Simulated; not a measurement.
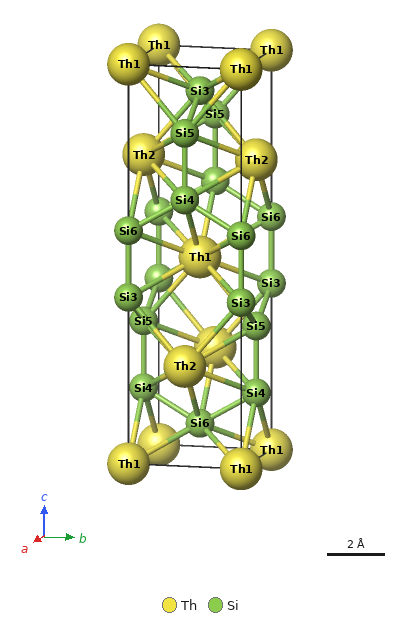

Figure 1. The input geometry (ball-and-stick view of the cell 2 times as large as that of the calculation, set on its symmetry axes, seen slightly off an axis; atoms are numbered from 1 in the order of the input). Near neighbours in the crystal (not all of them lie inside the picture): Th has 12 Si at 3.15 to 3.16 Å; Si has 3 Si at 2.38 to 2.40 Å and 6 Th at 3.15 to 3.16 Å.

# Geometry relaxation of ThSi$_{2}$

- system: ThSi$_{2}$ (I4₁/amd, 6 atoms in the cell)
- method: DFT PBE, scalar-relativistic, plane waves, PAW, no spin polarisation

Figures and captions count atoms from 1; the log counts them from 0 in places.

## Input
```yaml
crystal:
  lattice:
    - [-2.0629985215, 2.0629985215, 7.1729948593]
    - [2.0629985215, -2.0629985215, 7.1729948593]
    - [2.0629985215, 2.0629985215, -7.1729948593]
  atoms:
    - { symbol: Th, position: [0.0, 0.0, 0.0] }
    - { symbol: Th, position: [0.75, 0.25, 0.5] }
    - { symbol: Si, position: [0.4165, 0.4165, 0.0] }
    - { symbol: Si, position: [0.1665, 0.6665, 0.5] }
    - { symbol: Si, position: [0.3335, 0.8335, 0.5] }
    - { symbol: Si, position: [0.5835, 0.5835, 0.0] }
basis:
  ecutwfc: 420
  ecutrho_ratio: 4
kpoints:
  mp_grid: { grid: [8, 8, 8] }
hamiltonian:
  xc: pbe
scf:
  occupations: { method: gaussian, width: 0.05 }
output:
  forces: true
  stress: true
  eigenvalues: true
relax:
  f_tol: 0.015
  max_steps: 40
  cell: { stress_tol: 0.15, fix: [volume] }
```

Run as:
```bash
dft run input.yaml --threads 8 --pin off --max-ram 12288MiB --backend cpu --events-out ev --progress --plain --runs-dir out
```

## Output
```
basis.fft_grid_basis auto: the FFT boxes are laid along the combinations [[1, 0, 1], [0, 1, 1], [0, 0, 1]] of the cell's own vectors, 4.126, 4.126 and 7.744 Å long. The dense box has 30×30×54 points. Along the cell's own vectors, as sized, it would have 54×54×54, 3.24 times as many. Of the 16 symmetry operations that the crystal satisfies within crystal.symmetry.tolerance (time reversal apart; of a slab, those that keep its plane) the dense box along the cell's own vectors carries 16, and the one as laid loses 12 of those. basis.fft_grid_basis: typed keeps the cell's own vectors: state it where this run's energies or levels are differenced outside the engine with another run's, or held beside a run that keeps those vectors.
Engine: dft, aarch64-unknown-linux-gnu
Pseudopotentials: kind: paw
Pseudopotential: Th, paw, valence charge 12, recommended cutoff 420 eV (normal), Th.paw
Pseudopotential: Si, paw, valence charge 4, recommended cutoff 420 eV (normal), Si.paw
Functional definition: PBE
  parameter kappa = 0.804
  parameter beta = 0.06672455060314922
  exchange = pbe_x(kappa = kappa, mu = beta*pi^2/3)
  correlation = pbe_c(beta = beta)
Crystal: 6 atoms, lattice volume = 122.112 Å³
Basis set: ecut = 420 eV, 2363 PW (Γ), FFT grids on a1+a3, a2+a3, a3, exchange–correlation on 60×60×108 points (8 copies of the dense FFT grid, shifted against one another)
Bands: 26, of which v1, the nominal top of the filled ones, is band 20 counted from 1 (19 counted from 0)
Symmetry: 16 space group operations
Space group: I41/amd (ITA 141), of the structure as read, at distance tolerance 5.0e-5 Å
k-points: 59 of 512
Non-local potential: Th, projectors of the file, l = 0: 3, l = 1: 2, l = 2: 2, l = 3: 3
Non-local potential: Si, projectors of the file, l = 0: 2, l = 1: 2, l = 2: 2
PAW form: soft (Blöchl's): semilocal exchange-correlation on the pseudo side does not see the compensation charge
PAW one-centre angular grid: Th, 590 points (default); XC on 64 Gauss nodes
PAW one-centre angular grid: Si, 110 points (default); XC on 64 Gauss nodes
Initial density: superposition of atomic densities (neutral atoms: chi_scale 0, normalization atom), corrected by the library's trained network
Initial wavefunctions: pseudopotential atomic-orbital guess
Functional: x = pbe(κ = 0.804, μ = 0.2195149727645171), c = pbe(β = 0.06672455060314922)
SCF iter   1: F=—  HF=-29014.242778 eV  |F-HF|=—  |Δ(HF+E_count)|=         —  Δρ=2.34e-3  dr2=7.07e-3  ethr=1.77e-3  ⟨swp⟩=6.8  Hψ=8229  notcnv=0
preconditioner: auto → Kerker (q_TF=auto, 2.265 Å⁻¹)  [metal: Δε(μ)=0.016 eV  Ē_g=10.013 eV  σ=0.050 eV  W_gap=0.18  n_scr=24 (ndim 8)  ℏωp=20.2 eV  f_vac=0.000  D(μ)=4.72/eV (n_scr^D=34)]
SCF iter   2: F=—  HF=-29014.241721 eV  |F-HF|=—  |Δ(HF+E_count)|=   1.06e-3  Δρ=1.44e-3  dr2=3.10e-3  ethr=1.77e-5  ⟨swp⟩=2.3  Hψ=3018  notcnv=0
SCF iter   3: F=—  HF=-29014.241296 eV  |F-HF|=—  |Δ(HF+E_count)|=   4.25e-4  Δρ=2.17e-4  dr2=8.92e-5  ethr=7.76e-6  ⟨swp⟩=2.9  Hψ=2523  notcnv=0
SCF iter   4: F=—  HF=-29014.241303 eV  |F-HF|=—  |Δ(HF+E_count)|=   6.77e-6  Δρ=9.81e-5  dr2=9.59e-6  ethr=2.23e-7  ⟨swp⟩=2.8  Hψ=2403  notcnv=0
SCF iter   5: F=—  HF=-29014.241305 eV  |F-HF|=—  |Δ(HF+E_count)|=   1.87e-6  Δρ=1.59e-5  dr2=3.69e-7  ethr=2.40e-8  ⟨swp⟩=2.5  Hψ=2327  notcnv=0
SCF iter   6: F=-29014.241305 eV  HF=-29014.241305 eV  |F-HF|=1.15e-8  |Δ(HF+E_count)|=   7.88e-8  Δρ=3.18e-6  dr2=2.20e-8  ethr=2.50e-10  ⟨swp⟩=10.2  Hψ=7394  notcnv=0
SCF 1 converged in 6 iterations: F = -29014.241305 eV  dr2 = 2.20e-8
  greatest PAW one-centre occupation: 0.978 electrons in one spin orbital (limit 2), on the Th atom at site 1 (counted from 0), in its partial waves of l = 0
relax step   1: F+E_penalty+E_count = -29014.24130469 eV  Δ(F+E_penalty+E_count) = +0.000e0 eV  max|allowed force component| = 2.297e-2 eV/Å  Δτ_max = 0.0000 Å  P = +1.100 GPa  Ω = 122.112 Å³  fix = [volume]  reactions: volume +1.100 GPa  (6 SCF iters, dr2 threshold 1.00e-7 eV, accepted)
Initial density: handed on by an earlier stage of this run
Initial wavefunctions: those handed on with the density
iter 1 solved again at ethr=2.87e-7 eV; its pass at ethr=3.10e-3 eV (dr2=1.15e-4 eV) is discarded
SCF iter   1: F=—  HF=-29014.241473 eV  |F-HF|=—  |Δ(HF+E_count)|=         —  Δρ=2.21e-4  dr2=1.27e-4  ethr=2.87e-7  ⟨swp⟩=2.4  Hψ=9855  notcnv=0
preconditioner: auto → Kerker (q_TF=auto, 2.265 Å⁻¹)  [metal: Δε(μ)=0.017 eV  Ē_g=10.014 eV  σ=0.050 eV  W_gap=0.19  n_scr=24 (ndim 8)  ℏωp=20.2 eV  f_vac=0.000  D(μ)=4.58/eV (n_scr^D=32)]
SCF iter   2: F=—  HF=-29014.241445 eV  |F-HF|=—  |Δ(HF+E_count)|=   2.72e-5  Δρ=1.22e-4  dr2=3.95e-5  ethr=2.87e-7  ⟨swp⟩=1.0  Hψ=1546  notcnv=0
SCF iter   3: F=—  HF=-29014.241449 eV  |F-HF|=—  |Δ(HF+E_count)|=   3.86e-6  Δρ=1.64e-5  dr2=3.27e-7  ethr=9.86e-8  ⟨swp⟩=2.1  Hψ=2217  notcnv=0
SCF iter   4: F=—  HF=-29014.241450 eV  |F-HF|=—  |Δ(HF+E_count)|=   1.10e-6  Δρ=4.50e-6  dr2=6.23e-8  ethr=8.24e-11  ⟨swp⟩=7.1  Hψ=7388  notcnv=0
SCF iter   5: F=-29014.241450 eV  HF=-29014.241450 eV  |F-HF|=8.80e-10  |Δ(HF+E_count)|=   1.88e-8  Δρ=8.25e-7  dr2=1.54e-9  ethr=8.24e-11  ⟨swp⟩=4.1  Hψ=4845  notcnv=0
SCF 2 converged in 5 iterations: F = -29014.241450 eV  dr2 = 1.54e-9
relax step   2: F+E_penalty+E_count = -29014.24145042 eV  Δ(F+E_penalty+E_count) = -1.457e-4 eV  max|allowed force component| = 1.549e-2 eV/Å  Δτ_max = 0.0013 Å  P = +1.104 GPa  Ω = 122.112 Å³  energy of the carried Pulay correction = +1.317e-15 eV  fix = [volume]  reactions: volume +1.104 GPa  (5 SCF iters, dr2 threshold 3.30e-8 eV, accepted)
Basis set: ecut = 420 eV, 2365 PW (Γ), FFT grids on a1+a3, a2+a3, a3, exchange–correlation on 60×60×108 points (8 copies of the dense FFT grid, shifted against one another)
iter 1 solved again at ethr=1.54e-6 eV; its pass at ethr=3.10e-3 eV (dr2=6.17e-4 eV) is discarded
SCF iter   1: F=—  HF=-29014.241726 eV  |F-HF|=—  |Δ(HF+E_count)|=         —  Δρ=5.15e-4  dr2=6.90e-4  ethr=1.54e-6  ⟨swp⟩=2.9  Hψ=10553  notcnv=0
preconditioner: auto → Kerker (q_TF=auto, 2.265 Å⁻¹)  [metal: Δε(μ)=0.013 eV  Ē_g=10.016 eV  σ=0.050 eV  W_gap=0.15  n_scr=24 (ndim 8)  ℏωp=20.2 eV  f_vac=0.000  D(μ)=3.85/eV (n_scr^D=32)]
SCF iter   2: F=—  HF=-29014.241576 eV  |F-HF|=—  |Δ(HF+E_count)|=   1.50e-4  Δρ=2.88e-4  dr2=2.17e-4  ethr=1.54e-6  ⟨swp⟩=1.1  Hψ=1604  notcnv=0
SCF iter   3: F=—  HF=-29014.241510 eV  |F-HF|=—  |Δ(HF+E_count)|=   6.63e-5  Δρ=3.44e-5  dr2=1.49e-6  ethr=5.43e-7  ⟨swp⟩=2.1  Hψ=2207  notcnv=0
SCF iter   4: F=—  HF=-29014.241528 eV  |F-HF|=—  |Δ(HF+E_count)|=   1.75e-5  Δρ=5.52e-6  dr2=7.30e-8  ethr=3.73e-9  ⟨swp⟩=2.3  Hψ=2399  notcnv=0
SCF iter   5: F=-29014.241528 eV  HF=-29014.241528 eV  |F-HF|=9.46e-11  |Δ(HF+E_count)|=   1.89e-8  Δρ=1.35e-6  dr2=1.85e-9  ethr=3.75e-11  ⟨swp⟩=7.0  Hψ=7013  notcnv=0
SCF 3 converged in 5 iterations: F = -29014.241528 eV  dr2 = 1.85e-9
relax step   3: F+E_penalty+E_count = -29014.24152755 eV  Δ(F+E_penalty+E_count) = -7.714e-5 eV  max|allowed force component| = 3.744e-3 eV/Å  Δτ_max = 0.0032 Å  P = +1.113 GPa  Ω = 122.112 Å³  energy of the carried Pulay correction = +6.331e-18 eV  fix = [volume]  reactions: volume +1.113 GPa  (5 SCF iters, dr2 threshold 1.50e-8 eV, accepted)
Initial wavefunctions: pseudopotential atomic-orbital guess (no wavefunctions were taken with the density)
iter 1 solved again at ethr=2.20e-7 eV; its pass at ethr=3.10e-3 eV (dr2=8.81e-5 eV) is discarded
SCF iter   1: F=—  HF=-29014.241499 eV  |F-HF|=—  |Δ(HF+E_count)|=         —  Δρ=3.16e-6  dr2=3.36e-9  ethr=2.20e-7  ⟨swp⟩=3.3  Hψ=12729  notcnv=0
eigensolver tolerance schedule: the retry pair's looser diagonalisation over-reported the residual by 26245.83 of it (diagonalisation noise at an unbounded share of the residual, at the tolerance the schedule requests for it); recorded, not acted on — ethr = c·dr2/N_el stays at c = 1.0e-1
preconditioner: auto → Kerker (q_TF=auto, 2.265 Å⁻¹)  [metal: Δε(μ)=0.009 eV  Ē_g=10.016 eV  σ=0.050 eV  W_gap=0.10  n_scr=24 (ndim 8)  ℏωp=20.2 eV  f_vac=0.000  D(μ)=4.03/eV (n_scr^D=32)]
SCF iter   2: F=—  HF=-29014.241520 eV  |F-HF|=—  |Δ(HF+E_count)|=   2.04e-5  Δρ=1.74e-6  dr2=1.63e-9  ethr=8.39e-12  ⟨swp⟩=3.9  Hψ=3882  notcnv=0
SCF iter   3: F=-29014.241520 eV  HF=-29014.241520 eV  |F-HF|=5.53e-10  |Δ(HF+E_count)|=   2.50e-9  Δρ=7.98e-7  dr2=3.66e-10  ethr=1.35e-12  ⟨swp⟩=5.7  Hψ=7193  notcnv=0
SCF 4 converged in 3 iterations: F = -29014.241520 eV  dr2 = 3.66e-10
relax step   4: F+E_penalty+E_count = -29014.24151977 eV  Δ(F+E_penalty+E_count) = +7.780e-6 eV  max|allowed force component| = 3.749e-3 eV/Å  Δτ_max = 0.0000 Å  P = +1.113 GPa  Ω = 122.112 Å³  fix = [volume]  reactions: volume +1.113 GPa  stress off target by 5.03e-2 GPa on what of the cell is left free  SCF on the basis re-selected at this cell (its energy is not comparable with the rows above)  (3 SCF iters)
```

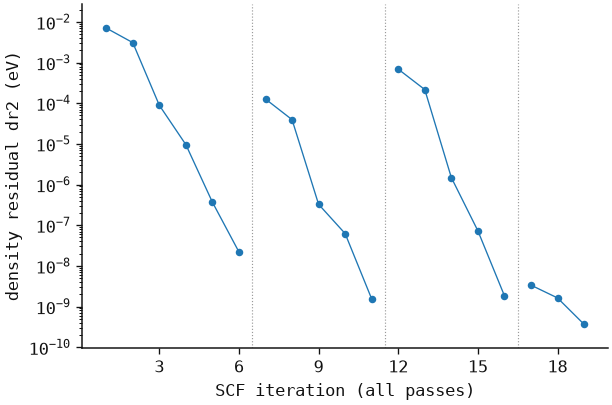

Figure 2. Convergence of the self-consistent field: density residual dr2 against the SCF iteration. The dotted lines part the SCF passes of the relaxation: geometry steps, rejected trials and re-solves on a re-selected basis. The passes take 6, 5, 5 and 3 iterations.

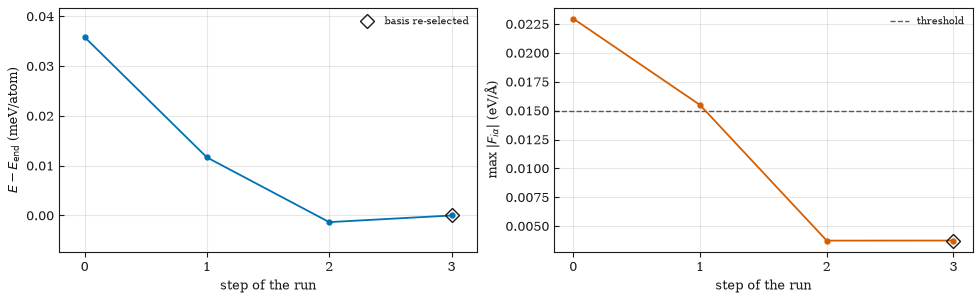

Figure 3. Progress of the relaxation, step by step (the first geometry is step 0 here and step 1 in the log). Over 2 geometry steps the energy falls by next to nothing (0.0 meV per atom). The largest force component goes from 0.023 to 0.0037 eV/Å. Pressure: 1.10 GPa at the start and 1.11 GPa at the end. The largest moves relative to the cell, 0.004 Å, are those of Si3, Si4, Si5 and Si6. Th stays in place. Distances before and after: Th1–Si4 3.156 → 3.163 Å, Th1–Si3 3.154 → 3.149 Å. The space group stays I4_1/amd (No. 141). A last SCF at the same geometry on a re-selected plane-wave basis shifts the energy by +0.0 meV per atom. (Atoms are counted from 1 in the order of the input.)

```
basis re-selected at this cell: Δ(F+E_penalty+E_count) = +7.780e-6 eV, ΔP = +0.000 GPa vs the last step (what re-selecting the basis moved, of the pressure what is left beyond the Pulay correction that the steps carried, after the strain that the cell walked since its last selection, with what the two solves' SCF thresholds leave and, on support functions, any second-order correction that the steps lacked; it is no measure of the basis error at this ecutwfc). This SCF's stress stands 5.03e-2 GPa from its target on what of the cell is left free (relax.cell.stress_tol is 1.50e-1 GPa) and its largest allowed force component is 3.75e-3 eV/Å (relax.f_tol is 1.50e-2 eV/Å): within both
SCF converged after 3 iterations
Free energy (F): -29014.241520 eV
Harris-Foulkes:  -29014.241520 eV  (|F-HF|=5.53e-10)
Internal energy: -29014.236487 eV  (E = F + TS)
E sigma→0 (E₀):  -29014.239004 eV
Entropy (-TS):   -0.005032 eV (-0.839 meV/atom)
Fermi energy:    13.296818 eV
--- Per-component energies (eV) ---
  E_band       = 55.745593
  E_kinetic    = 620.033987
  E_local      = -714.300076  (includes V_loc(G=0)·N_el)
  E_nonlocal   = 421.825024
  E_hartree    = 189.911688
  E_xc         = -1002.513092
  E_vxc        = -547.751927  (∫ρ·V_xc dr)
  E_paw        = -26149.316639  (= ΣΔE_a)
  E_vpaw       = -103.884681  (= ΣTr[D̂ρ^β])
  E_aug_tail   = 0.000024  (compensation charges beyond the density's cutoff)
  E_ewald      = -2379.877404
  E_smearing   = -0.005032  (= −TS)
  E_closure    = 0.000000  (closes the sum)
  Σ components = -29014.241520   (vs F -29014.241520, Δ=0.00e0)
--- Forces (eV/Å), atoms counted from 1 ---
  atom   1  Th     0.00000000     0.00000000     0.00000000
  atom   2  Th     0.00000000     0.00000000     0.00000000
  atom   3  Si     0.00000000     0.00000000    -0.00374870
  atom   4  Si     0.00000000    -0.00000000    -0.00374870
  atom   5  Si    -0.00000000    -0.00000000     0.00374870
  atom   6  Si    -0.00000000    -0.00000000     0.00374870
  max |Σ_I F_I| component: 6.94e-18 eV/Å
--- Stress (GPa, compression-positive) ---
        1.137810       0.000000       0.000000
        0.000000       1.137810      -0.000000
        0.000000       0.000000       1.062374
  P = ⅓ Tr σ = 1.1127 GPa (11.127 kbar)
--- Band table (eV; the first three rows and the last of 59) ---
  k-point 0: bands = ["-26.1436", "-26.1178", "-4.7171", "-4.0459", "-4.0459", "-4.0310", "-4.0310", "-3.9712", "1.4893", "4.3617", "4.6575", "9.7077", "9.7077", "9.7765", "10.2609", "10.7963", "10.7963", "11.8206", "11.9859", "12.2998", "13.2163", "13.8912", "13.8912", "14.0167", "14.0167", "14.7140"]
  k-point 1: bands = ["-26.1383", "-26.1146", "-4.6560", "-4.1589", "-4.1376", "-4.1267", "-4.0972", "-3.9516", "1.9100", "4.3175", "4.9545", "8.6509", "8.8490", "9.7093", "10.0574", "11.0341", "11.5258", "12.1038", "12.1797", "12.2224", "12.8314", "13.5813", "13.6496", "14.3171", "14.3753", "14.7774"]
  k-point 2: bands = ["-26.1253", "-26.1074", "-4.5143", "-4.3737", "-4.3075", "-4.2824", "-4.2397", "-3.9610", "2.7662", "4.3619", "4.9385", "7.9702", "8.1085", "8.7587", "9.6879", "11.1531", "11.2953", "11.7867", "12.4091", "12.6082", "13.0972", "13.5531", "14.8432", "14.9332", "15.0868", "15.1063"]
  k-point 58: bands = ["-26.1307", "-26.1307", "-4.3743", "-4.3743", "-4.1069", "-4.1069", "-3.9683", "-3.9683", "2.4366", "2.4366", "7.1743", "7.1743", "9.6855", "9.6855", "10.5917", "10.5917", "10.7580", "10.7580", "13.2318", "13.2318", "13.7326", "13.7326", "14.5618", "14.5618", "14.8680", "14.8680"]
--- Relaxed structure (3 steps of the walk, 3 accepted, 1 SCFs on fresh bases) ---
  F+E_penalty+E_count = -29014.24151977 eV   max|allowed force component| = 3.749e-3 eV/Å   (the final SCF, on the basis selected at the relaxed cell)
  cell:  # Å, volume = 122.1120 Å³
    - [-2.0594583794903483, 2.0594583794903483, 7.19767634441441]
    - [2.0594583794903483, -2.0594583794903483, 7.19767634441441]
    - [2.0594583794903483, 2.0594583794903483, -7.19767634441441]
  atoms:
    - { symbol: Th, position: [-2.519175959629064e-21, -2.5191759596292157e-21, -6.114322388390374e-35] }
    - { symbol: Th, position: [0.75, 0.25, 0.5] }
    - { symbol: Si, position: [0.41681056860009347, 0.41681056860009347, -4.345817410107472e-34] }
    - { symbol: Si, position: [0.16681056860009347, 0.6668105686000935, 0.5] }
    - { symbol: Si, position: [0.3331894313999065, 0.8331894313999064, 0.5] }
    - { symbol: Si, position: [0.5831894313999066, 0.5831894313999066, -1.948542005793018e-34] }
```

## Trajectory as extended XYZ (Å, eV, eV/Å), 4 frames, from step=1 to step=4
```
6
Lattice="-2.0630 2.0630 7.1730 2.0630 -2.0630 7.1730 2.0630 2.0630 -7.1730" Properties=species:S:1:pos:R:3:forces:R:3 step=1 energy=-29014.24130 pressure_GPa=1.10
Th    0.0000    0.0000    0.0000    0.0000   0.0000   0.0000
Th    0.0000    2.0630    3.5865    0.0000   0.0000   0.0000
Si    0.0000    0.0000    5.9751    0.0000   0.0000   0.0230
Si    2.0630    0.0000    2.3886    0.0000   0.0000   0.0230
Si    2.0630    0.0000    4.7844    0.0000   0.0000  -0.0230
Si    0.0000    0.0000    8.3709    0.0000   0.0000  -0.0230
6
Lattice="-2.0620 2.0620 7.1796 2.0620 -2.0620 7.1796 2.0620 2.0620 -7.1796" Properties=species:S:1:pos:R:3:forces:R:3 step=2 energy=-29014.24145 pressure_GPa=1.10
Th    0.0000    0.0000    0.0000    0.0000   0.0000   0.0000
Th    0.0000    2.0620    3.5898    0.0000   0.0000   0.0000
Si    0.0000    0.0000    5.9819    0.0000   0.0000   0.0155
Si    2.0620    0.0000    2.3921    0.0000   0.0000   0.0155
Si    2.0620    0.0000    4.7875    0.0000   0.0000  -0.0155
Si    0.0000    0.0000    8.3773    0.0000   0.0000  -0.0155
6
Lattice="-2.0595 2.0595 7.1977 2.0595 -2.0595 7.1977 2.0595 2.0595 -7.1977" Properties=species:S:1:pos:R:3:forces:R:3 step=3 energy=-29014.24153 pressure_GPa=1.11
Th    0.0000    0.0000    0.0000    0.0000   0.0000   0.0000
Th    0.0000    2.0595    3.5988    0.0000   0.0000   0.0000
Si    0.0000    0.0000    6.0001    0.0000   0.0000  -0.0037
Si    2.0595    0.0000    2.4013    0.0000   0.0000  -0.0037
Si    2.0595    0.0000    4.7964    0.0000   0.0000   0.0037
Si    0.0000    0.0000    8.3952    0.0000   0.0000   0.0037
6
Lattice="-2.0595 2.0595 7.1977 2.0595 -2.0595 7.1977 2.0595 2.0595 -7.1977" Properties=species:S:1:pos:R:3:forces:R:3 step=4 energy=-29014.24152 pressure_GPa=1.11
Th    0.0000    0.0000    0.0000    0.0000   0.0000   0.0000
Th    0.0000    2.0595    3.5988    0.0000   0.0000   0.0000
Si    0.0000    0.0000    6.0001    0.0000   0.0000  -0.0037
Si    2.0595    0.0000    2.4013    0.0000   0.0000  -0.0037
Si    2.0595    0.0000    4.7964    0.0000   0.0000   0.0037
Si    0.0000    0.0000    8.3952    0.0000   0.0000   0.0037
```

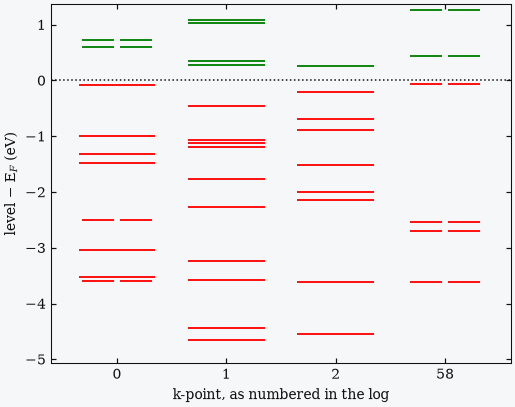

Figure 4. Kohn–Sham levels near the Fermi level (dotted) at the few k-points that the log prints; levels within 0.02 eV of each other stand side by side. The system is metallic on the full mesh.

## Summary

```tsv
quantity	value
outcome	converged
space group (tolerance 0.01 Å)	I4₁/amd (141)
electrons treated	40
free energy	−29014.2415 eV
Fermi energy	13.297 eV
gap on the k-point mesh	none (metallic)
pressure	1.11 GPa
final volume	122.11 Å³
largest force (length of the vector) at the end	0.004 eV/Å
final cell	a = 7.765 Å, b = 7.765 Å, c = 7.765 Å, α = 149.24°, β = 149.24°, γ = 44.06°
hardware	8 threads of Arm Neoverse N1, 24 GiB of memory available, shared host
wall time	14 s (CPU time 1.8 min)
peak memory	0.65 GiB
```

## Notes

Spin–orbit coupling is left out, which matters for Th.
